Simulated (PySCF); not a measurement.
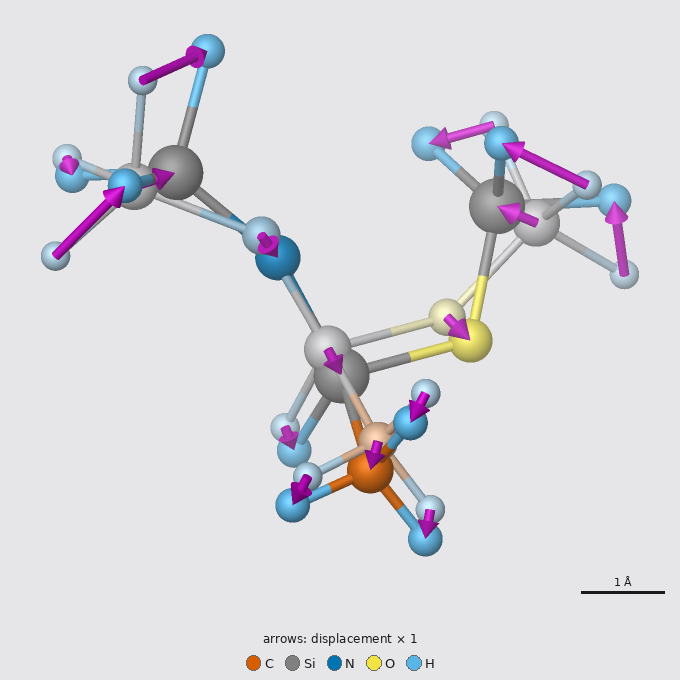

A relaxation of CH10NOSi3 (charge −1). The starting structure is drawn faded, the final one solid; purple arrows show the displacements, at their true length. The two geometries are superimposed by the best rigid fit.

The picture is a ball-and-stick view, seen at a tilt.

The start comes from GFN2-xTB.

All numbers below come from PBE0-D3(BJ)/def2-SVP geometry optimisation, gas phase (PySCF 2.14.0, density-fitted response routines). 

### Describe the change and its energy.

The atom that moves furthest after the best rigid fit is an H atom (1.28 Å). By element the largest moves are H 1.28 Å, Si 0.55 Å, O 0.42 Å, N 0.41 Å, C 0.36 Å. Among the contacts that change: O–Si 1.577 → 1.658 Å, H–Si 1.479 → 1.513 Å, H–Si 1.498 → 1.526 Å, H–Si 1.469 → 1.497 Å. Among the angles between lasting bonds that change: Si–O–Si 143.2° → 116.2°, Si–N–Si 141.9° → 158.3°, O–Si–H 96.4° → 104.2°. Among other motions, groups turn about O–Si by about 25°, N–Si by about 20°. Over 14 geometry steps the energy falls by 7.63 kcal/mol. Largest force component: 1.2 eV/Å at the start, 0.015 eV/Å at the end. The run took about 2.9 core-minutes on a shared host.

Limits of the set-up: the basis has no diffuse functions, which an anion needs.
